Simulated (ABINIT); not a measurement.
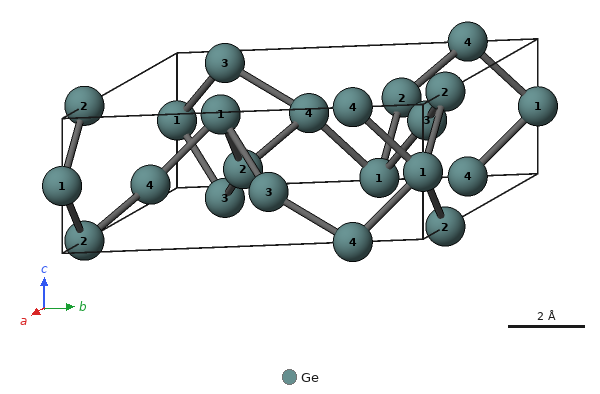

Fig. 1: The structure as given in the input (ball-and-stick view of the cell 3 times as large as that of the calculation, set on its symmetry axes, seen slightly off an axis; atoms are numbered from 1 in the order of the input). An atom can appear more than once, as a periodic image. Near neighbours in the periodic cell (some may lie outside the picture): Ge has 6 Ge at 2.63 Å; Ge has 4 Ge at 2.63 to 2.65 Å.

Ge: single-point calculation

System: Ge (R32, 4 atoms in the cell).
Method: Kohn-Sham DFT of a periodic cell, LDA-PZ, PseudoDojo NC SR LDA v0.4.1 standard, no spin polarisation (ABINIT 10.8.3).

The structure was built on a prototype by a generator; it need not be a known phase.

Input:
```
# Pseudopotentials
pp_dirpath "./"
pseudos "Ge.upf"

# Structure
acell 10.9177200591 10.9177200591 10.9177216347
rprim
     0.8466910160     0.4888385383     0.2101218857
    -0.8466910160     0.4888385383     0.2101218857
     0.0000000000    -0.9776752047     0.2101218554
ntypat 1
znucl 32
natom 4
typat 1 1 1 1
xred
     0.5000000000     0.5000000000     0.5000000000
     0.8054900000     0.1945100000     0.0000000000
     0.1945100000     0.0000000000     0.8054900000
     0.0000000000     0.8054900000     0.1945100000

# Plane-wave basis
ecut 40.0

# k points
kptopt 1
ngkpt 6 6 6
nshiftk 1
shiftk 0.0 0.0 0.0

# Exchange and correlation
ixc 2

# Bands and occupations
nband 34
occopt 3
tsmear 0.05 eV

# SCF cycle
nstep 100
tolvrs 1.0e-10

# Output
iomode 3
prtwf 0
prteig 0
prtebands 0
enunit 1
prtden 1
prtvha 1
prtvclmb 1
prtpot 1
prtelf 1
```

Launched with:
```bash
abinit run.abi > log 2>&1
```

The program's output:
```
.Version 10.8.3 of ABINIT
 Symmetries : space group R3 2 (#155); Bravais hR (rhombohedral)
================================================================================
 Values of the parameters that define the memory need of the present run
     intxc =       0    ionmov =       0      iscf =       7    lmnmax =       6
     lnmax =       6     mgfft =      64  mpssoang =       3    mqgrid =    3001
     natom =       4  nloc_mem =       1    nspden =       1   nspinor =       1
    nsppol =       1      nsym =       6    n1xccc =    2501    ntypat =       1
    occopt =       3   xclevel =       1
       mpw =        8228          nfft =      262144          nkpt =          32
================================================================================
================================================================================

--------------------------------------------------------------------------------
------------- Echo of variables that govern the present computation ------------
--------------------------------------------------------------------------------
 -outvars: echo values of preprocessed input variables --------
            acell      1.0917720584E+01  1.0917720584E+01  1.0917720584E+01 Bohr
              amu      7.26100000E+01
             ecut      4.00000000E+01 Hartree
           enunit           1
              ixc           2
         kptrlatt        6    0    0      0    6    0      0    0    6
          kptrlen      4.12929347E+01
            natom           4
            nband          34
            ngfft          64      64      64
             nkpt          32
            nstep         100
             nsym           6
           ntypat           1
           occopt           3
        prtebands           0
           prteig           0
           prtelf           1
           prtpot           1
         prtvclmb           1
           prtvha           1
            prtwf           0
            rprim      8.4669126772E-01  4.8883868363E-01  2.1012053339E-01
                      -8.4669185260E-01  4.8883767060E-01  2.1012053339E-01
                       5.8487458225E-07 -9.7767462342E-01  2.1012456002E-01
          spgroup         155
           tolvrs      1.00000000E-10
           tsmear      1.83746611E-03 Hartree
            typat      1  1  1  1
           xangst      1.6889460925E-16  4.9997867064E-06  1.8209399989E+00
                       2.9887190194E+00  2.8242198349E+00  1.2139522448E+00
                       9.5148372658E-01 -4.0004115132E+00  1.2139709833E+00
                      -3.9402027459E+00  1.1762016779E+00  1.2139567698E+00
            xcart      3.1916455562E-16  9.4482275630E-06  3.4410778897E+00
                       5.6478604139E+00  5.3370020073E+00  2.2940372726E+00
                       1.7980436565E+00 -7.5596821509E+00  2.2940726832E+00
                      -7.4459040704E+00  2.2226990400E+00  2.2940458236E+00
             xred      5.0000000000E-01  5.0000000000E-01  5.0000000000E-01
                       8.0549000000E-01  1.9451000000E-01  8.7104931596E-18
                       1.9451000000E-01 -5.0825974334E-18  8.0549000000E-01
                      -5.3780326378E-17  8.0549000000E-01  1.9451000000E-01
            znucl       32.00000

================================================================================

 chkinp: Checking input parameters for consistency.

================================================================================
== DATASET  1 ==================================================================

--- !DatasetInfo
iteration_state: {dtset: 1, }
dimensions: {natom: 4, nkpt: 32, mband: 34, nsppol: 1, nspinor: 1, nspden: 1, mpw: 8228, }
cutoff_energies: {ecut:  40.0, pawecutdg:  -1.0, }
electrons: {nelect:   5.60000000E+01, charge:   0.00000000E+00, occopt:   3.00000000E+00, tsmear:   1.83746611E-03, }
meta: {optdriver: 0, ionmov: 0, optcell: 0, iscf: 7, paral_kgb: 0, }
...

 Exchange-correlation functional for the present dataset will be:
  LDA: Perdew-Zunger-Ceperley-Alder - ixc=2
  J.P.Perdew and A.Zunger, PRB 23, 5048 (1981)

 Real(R)+Recip(G) space primitive vectors, cartesian coordinates (Bohr,Bohr^-1):
 R(1)=  9.2439387  5.3370042  2.2940373  G(1)=  0.0540895  0.0312290  0.1453032
 R(2)= -9.2439451  5.3369931  2.2940373  G(2)= -0.0540895  0.0312289  0.1453032
 R(3)=  0.0000064-10.6739784  2.2940812  G(3)=  0.0000000 -0.0624568  0.1453035
 Unit cell volume ucvol=  6.7906020E+02 bohr^3
 Angles (23,13,12)=  1.15707256E+02  1.15707256E+02  1.15707256E+02 degrees

 getcut: wavevector=  0.0000  0.0000  0.0000  ngfft=  64  64  64
         ecut(hartree)=     40.000   => boxcut(ratio)=   2.05913

--- Pseudopotential description ------------------------------------------------
- pspini: atom type   1  psp file is ./Ge.upf
12 -1012 2 -1 1524                            pspcod,pspxc,lmax,lloc,mmax
     nproj     2     2     2

   6.78615238E+03                                ecore*ucvol(ha*bohr**3)
--------------------------------------------------------------------------------

================================================================================

--- !BeginCycle
iteration_state: {dtset: 1, }
solver: {iscf: 7, nstep: 100, nline: 4, wfoptalg: 0, }
tolerances: {tolvrs: 1.00E-10, }
...

     iter   Etot(hartree)      deltaE(h)  residm     vres2
 ETOT  1  -350.68410382851    -3.507E+02 8.180E-01 2.276E+03
 ETOT  2  -356.55045622109    -5.866E+00 5.023E-02 2.666E+03
 ETOT  3  -356.78625217844    -2.358E-01 2.624E-02 6.281E+02
 ETOT  4  -356.81217971137    -2.593E-02 2.448E-03 3.251E+02
 ETOT  5  -356.83516637135    -2.299E-02 1.507E-03 4.144E+01
 ETOT  6  -356.83805880960    -2.892E-03 8.249E-04 1.112E+00
 ETOT  7  -356.83813271821    -7.391E-05 1.512E-03 8.293E-03
 ETOT  8  -356.83813134074     1.377E-06 7.476E-04 2.329E-02
 ETOT  9  -356.83813315229    -1.812E-06 9.914E-04 8.120E-04
 ETOT 10  -356.83813321926    -6.697E-08 5.552E-04 8.281E-07
 ETOT 11  -356.83813321933    -7.310E-11 3.464E-04 3.052E-08
 ETOT 12  -356.83813321934    -9.720E-12 4.385E-04 7.638E-10
 ETOT 13  -356.83813321934    -1.137E-13 6.607E-05 2.124E-11

 At SCF step   13       vres2   =  2.12E-11 < tolvrs=  1.00E-10 =>converged.

 Compute ELF
--------------------------------------------------------------------------------

 Compute kinetic energy density

 Compute gradient of the electron density
 Electron Localization Function (ELF) [min:0;max:1]
)     Maximum=    6.2543E-01  at reduced coord.    0.5000    0.0625    0.9375
)     Minimum=    0.0000E+00  at reduced coord.    0.5000    0.5000    0.5000
   Integrated=    1.9528E+02

--------------------------------------------------------------------------------
 End of ELF section

 Cartesian components of stress tensor (hartree/bohr^3)
  sigma(1 1)=  1.20145452E-04  sigma(3 2)=  1.22884628E-10
  sigma(2 2)=  1.20145452E-04  sigma(3 1)=  0.00000000E+00
  sigma(3 3)=  1.64900467E-04  sigma(2 1)=  0.00000000E+00

--- !ResultsGS
iteration_state: {dtset: 1, }
comment   : Summary of ground state results
lattice_vectors:
- [  9.2439387,   5.3370042,   2.2940373, ]
- [ -9.2439451,   5.3369931,   2.2940373, ]
- [  0.0000064, -10.6739784,   2.2940812, ]
lattice_lengths: [  10.91772,   10.91772,   10.91772, ]
lattice_angles: [115.707, 115.707, 115.707, ] # degrees, (23, 13, 12)
lattice_volume:   6.7906020E+02
convergence: {deltae: -1.137E-13, res2:  2.124E-11, residm:  6.607E-05, diffor: null, }
etotal    :  -3.56838133E+02
entropy   :   0.00000000E+00
fermie    :   1.00112213E-01
cartesian_stress_tensor: # hartree/bohr^3
- [  1.20145452E-04,   0.00000000E+00,   0.00000000E+00, ]
- [  0.00000000E+00,   1.20145452E-04,   1.22884628E-10, ]
- [  0.00000000E+00,   1.22884628E-10,   1.64900467E-04, ]
pressure_GPa:  -3.9737E+00
xred      :
- [  5.0000E-01,   5.0000E-01,   5.0000E-01, Ge]
- [  8.0549E-01,   1.9451E-01,   8.7105E-18, Ge]
- [  1.9451E-01,  -5.0826E-18,   8.0549E-01, Ge]
- [ -5.3780E-17,   8.0549E-01,   1.9451E-01, Ge]
cartesian_forces: # hartree/bohr
- [ -5.42101086E-20,   5.42101086E-20,   1.81729513E-20, ]
- [ -2.07577557E-03,  -1.24179110E-09,   3.40997815E-15, ]
- [  1.03788671E-03,   1.79767499E-03,  -4.93590757E-09, ]
- [  1.03788886E-03,  -1.79767375E-03,   4.93590416E-09, ]
force_length_stats: {min:   7.87891357E-20, max:   2.07577557E-03, mean:   1.55683167E-03, }
...

 Integrated electronic density in atomic spheres:
 ------------------------------------------------
 Atom  Sphere_radius  Integrated_density
    1        2.00000         11.52584790
    2        2.00000         11.48820092
    3        2.00000         11.48820092
    4        2.00000         11.48820092
================================================================================

 ----iterations are completed or convergence reached----

 Mean square residual over all n,k,spin=   14.361E-08; max=  66.067E-06
 reduced coordinates (array xred) for    4 atoms
       0.500000000000      0.500000000000      0.500000000000
       0.805490000000      0.194510000000      0.000000000000
       0.194510000000     -0.000000000000      0.805490000000
      -0.000000000000      0.805490000000      0.194510000000
 rms dE/dt=  1.3568E-02; max dE/dt=  1.9188E-02; dE/dt below (all hartree)
    1       0.000000000000     -0.000000000000      0.000000000000
    2       0.019188348669     -0.019188348669     -0.000000000000
    3      -0.019188348669      0.000000000000      0.019188348669
    4      -0.000000000000      0.019188348669     -0.019188348669

 cartesian coordinates (angstrom) at end:
    1      0.00000000000000     0.00000499978671     1.82093999892272
    2      2.98871901936408     2.82421983488176     1.21395224478132
    3      0.95148372657848    -4.00041151318742     1.21397098329061
    4     -3.94020274594255     1.17620167787908     1.21395676977351

 cartesian forces (hartree/bohr) at end:
    1     -0.00000000000000     0.00000000000000     0.00000000000000
    2     -0.00207577556508    -0.00000000124179     0.00000000000000
    3      0.00103788670712     0.00179767499280    -0.00000000493591
    4      0.00103788885796    -0.00179767375101     0.00000000493590
 frms,max,avg= 1.0378878E-03 2.0757756E-03   0.000E+00  0.000E+00  0.000E+00 h/b

 cartesian forces (eV/Angstrom) at end:
    1     -0.00000000000000     0.00000000000000     0.00000000000000
    2     -0.10674067124572    -0.00000006385547     0.00000000000018
    3      0.05337028032240     0.09244016484318    -0.00000025381457
    4      0.05337039092332    -0.09244010098771     0.00000025381440
 frms,max,avg= 5.3370336E-02 1.0674067E-01   0.000E+00  0.000E+00  0.000E+00 e/A
 length scales= 10.917720584131 10.917720584131 10.917720584131 bohr
              =  5.777408924209  5.777408924209  5.777408924209 angstroms
 Fermi (or HOMO) energy (eV) =   2.72419   Average Vxc (eV)=  -9.90026
 Eigenvalues (   eV  ) for nkpt=  32  k points:
 kpt#   1, nband= 34, wtk=  0.00463, kpt=  0.0000  0.0000  0.0000 (reduced coord)
 -22.05979  -22.05979  -22.02050  -21.97006  -21.97006  -21.95009  -21.95009  -21.93257
 -21.92129  -21.90664  -21.90228  -21.90228  -21.87832  -21.87832  -21.84206  -21.84206
 -21.83045  -21.82198  -21.78459  -21.78459   -9.60072   -4.90077   -4.43148   -4.43148
   0.12264    0.12264    2.20180    3.44295    3.97821    3.97821    5.82538    6.58019
   6.58019    8.22220
 prteigrs : prtvol=0 or 1, do not print more k-points.

--- !EnergyTerms
iteration_state     : {dtset: 1, }
comment             : Components of total free energy in Hartree
kinetic             :  2.67543356152984E+02
hartree             :  1.22952832708520E+02
xc                  : -8.56961503182497E+01
Ewald energy        : -1.82295617265316E+02
psp_core            :  9.99344733139540E+00
local_psp           : -3.04145387587448E+02
non_local_psp       : -1.85190040060459E+02
internal            : -3.56837559038574E+02
'-kT*entropy'       : -5.74180767113474E-04
total_energy        : -3.56838133219341E+02
total_energy_eV     : -9.71006027032632E+03
band_energy         : -3.36231321138485E+01
...

 Cartesian components of stress tensor (hartree/bohr^3)
  sigma(1 1)=  1.20145452E-04  sigma(3 2)=  1.22884628E-10
  sigma(2 2)=  1.20145452E-04  sigma(3 1)=  0.00000000E+00
  sigma(3 3)=  1.64900467E-04  sigma(2 1)=  0.00000000E+00

-Cartesian components of stress tensor (GPa)         [Pressure= -3.9737E+00 GPa]
- sigma(1 1)=  3.53480124E+00  sigma(3 2)=  3.61539058E-06
- sigma(2 2)=  3.53480124E+00  sigma(3 1)=  0.00000000E+00
- sigma(3 3)=  4.85153925E+00  sigma(2 1)=  0.00000000E+00

== END DATASET(S) ==============================================================
================================================================================

 -outvars: echo values of variables after computation  --------
            acell      1.0917720584E+01  1.0917720584E+01  1.0917720584E+01 Bohr
           etotal     -3.5683813322E+02
            fcart     -5.4210108628E-20  5.4210108626E-20  1.8172951258E-20
                      -2.0757755651E-03 -1.2417911041E-09  3.4099781537E-15
                       1.0378867071E-03  1.7976749928E-03 -4.9359075739E-09
                       1.0378888580E-03 -1.7976737510E-03  4.9359041639E-09
            rprim      8.4669126772E-01  4.8883868363E-01  2.1012053339E-01
                      -8.4669185260E-01  4.8883767060E-01  2.1012053339E-01
                       5.8487458225E-07 -9.7767462342E-01  2.1012456002E-01
           strten      1.2014545215E-04  1.2014545215E-04  1.6490046739E-04
                       1.2288462804E-10  0.0000000000E+00  0.0000000000E+00
           xangst      1.6889460925E-16  4.9997867064E-06  1.8209399989E+00
                       2.9887190194E+00  2.8242198349E+00  1.2139522448E+00
                       9.5148372658E-01 -4.0004115132E+00  1.2139709833E+00
                      -3.9402027459E+00  1.1762016779E+00  1.2139567698E+00
             xred      5.0000000000E-01  5.0000000000E-01  5.0000000000E-01
                       8.0549000000E-01  1.9451000000E-01  8.7104931596E-18
                       1.9451000000E-01 -5.0825974334E-18  8.0549000000E-01
                      -5.3780326378E-17  8.0549000000E-01  1.9451000000E-01
 Calculation completed.
```

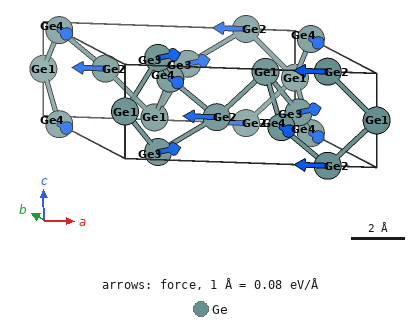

Fig. 2: Forces on the atoms as blue arrows (ball-and-stick view of the cell 3 times as large as that of the calculation, set on its symmetry axes, seen slightly off an axis; atoms are numbered from 1 in the order of the input). The largest act on Ge2, Ge3, Ge4 (0.11 eV/Å). The geometry is not a stationary point of this energy.

Summary:

| quantity | value |
| --- | --- |
| outcome | converged |
| space group (tolerance 0.01 Å) | R32 (155) |
| electrons treated | 56 |
| free energy | −9710.0603 eV |
| Fermi energy | 2.724 eV |
| gap on the k-point mesh | none (metallic) |
| pressure | −3.97 GPa |
| largest force (length of the vector) | 0.107 eV/Å |
| hardware | 1 thread of AMD EPYC (Zen 5), 32 GiB of memory available, shared host |
| wall time | 5.2 min |
| peak memory | 0.24 GiB |
